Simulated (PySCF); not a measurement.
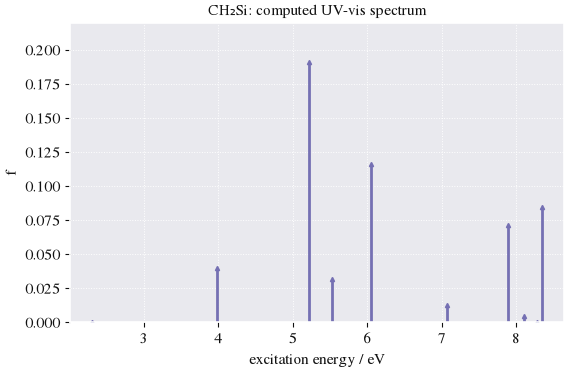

Computed absorption of CH₂Si (silylidene), SMILES C=[Si]. Vertical TDDFT excitations, BHandHLYP/def2-SVPD, PySCF, at a PBE0-D3(BJ)/def2-SVP geometry (no frequency check), gas phase. The lowest 10 singlet states are shown.

Does any vertical transition fall in the visible?

Answer. 1 singlet level lies below 3.1 eV (beyond 400 nm), with f below 0.001, so absorption there is weak.

Which of the computed transitions is the brightest, and what character does the calculation give it?

Answer. S3 at 5.22 eV (238 nm), f = 0.191, mainly HOMO → LUMO+1 (93 %).

Note: states above the negative HOMO energy depend on the basis; core orbitals are frozen in the response.

Cost: the TDDFT BHandHLYP/def2-SVPD run behind this (4 atoms in its input) took 3.2 s on one thread of Arm Neoverse V1, with a peak memory of 0.28 GiB. The host was shared with other jobs, which can slow a run.
